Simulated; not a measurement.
```xyz
11

C    -2.1304    0.4065   -0.1899
O    -0.8522   -0.1760   -0.2331
W     0.9324    0.3038    0.0306
N     2.0255   -1.2920    0.2168
O     1.4950    1.2020   -1.3117
O     1.0585    1.2417    1.4543
H    -2.2782    1.0591   -1.0548
H    -2.2592    0.9888    0.7270
H    -2.8763   -0.3908   -0.2149
H     2.5852   -1.6683   -0.5334
H     2.2996   -1.6748    1.1091
```

Geometry: PBE0-D4/def2-TZVP; core potentials replace the inner electrons of W.

Computed with RKS PBE0-D4/def2-TZVPP.

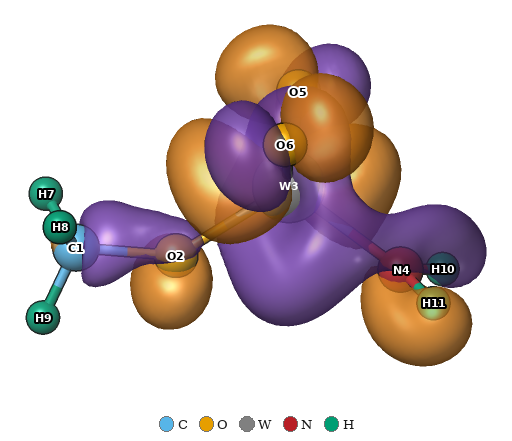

CH5NO3W (SMILES C[O][W]([NH2])(=[O])=[O]). The LUMO at ±0.08 Å⁻³ᐟ² (orange and purple are the two phases), seen across its widest extent.

Q: What is the character of this orbital?

A: It lies mainly on W3 (about 55 %), O6 (about 15 %), O5 (about 10 %), N4 (about 10 %) and O2 (about 5 %). Its energy is −1.10 eV.

Timing: a run of the PBE0-D4/def2-TZVPP single point behind this (11 atoms in its input) took 2.4 s (wall time) on 4 threads of Intel Xeon 6975P-C. The host was shared, and the program was a development build.
